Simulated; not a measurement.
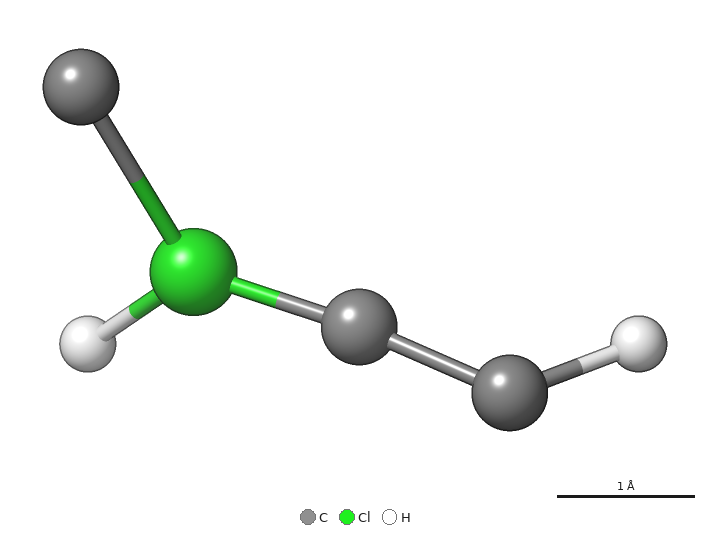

Starting geometry of the run.

The calculation was set up as follows.

```yaml
crystal:
  periodic: [false, false, false]
  atoms:
    - {symbol: C, position_ang: [0.517567, 0.953872, -1.295365]}
    - {symbol: C, position_ang: [0.206609, 0.228550, -0.290719]}
    - {symbol: C, position_ang: [-1.636224, -0.276992, 1.661617]}
    - {symbol: Cl, position_ang: [-0.056462, -0.423088, 0.837342]}
    - {symbol: H, position_ang: [0.355227, 0.576977, -2.307903]}
    - {symbol: H, position_ang: [0.769027, -1.207281, 1.524736]}
basis:
  gaussian: {orbitals: def2-SVPD}
total_charge: -1
hamiltonian: {xc: pbe, dispersion: d4}
relax: {f_tol: 0.03, max_steps: 250}
```

Command:

```sh
dft run in.yaml --threads 2 --pin off --events-out ev --progress --plain --max-ram 4352MiB
```

What the program printed (its end):

```
mean field -15649.12898690 eV, -575.0948829081 hartree, gradient 2.2e-5 eV, S^2 0.000000; 1 other end points of the search recorded, 0 dependent functions left out
the calculation of the forces begins
reference -15649.12902939 eV, -575.0948844694 hartree; 19, 19 occupied and 84, 84 virtual orbitals, 911 factors
Total energy: -15649.26043970 eV, -575.0997137092 hartree
Atom 0 at     0.460543     0.702284    -1.473290 Å, force    -0.002562     0.004189    -0.011235 eV/Å
Atom 1 at     0.141743     0.228637    -0.306972 Å, force    -0.008049    -0.008100     0.017104 eV/Å
Atom 2 at    -0.317128    -0.166405     0.891304 Å, force     0.014083     0.016214    -0.011605 eV/Å
Atom 3 at    -1.356811    -1.664600     1.082335 Å, force    -0.000830     0.000379     0.002828 eV/Å
Atom 4 at     1.434475     0.417382    -1.923715 Å, force     0.002508    -0.001845     0.004266 eV/Å
Atom 5 at    -0.207078     0.334741     1.860047 Å, force    -0.005150    -0.010836    -0.001358 eV/Å
Dipole moment:    -0.136325    -0.515807     0.703303 e Å
```

Timing: a run of the calculation behind this (6 atoms in its input) took 96 s on 2 threads of Arm Neoverse V1. The host was shared with other jobs. The program was a development build.
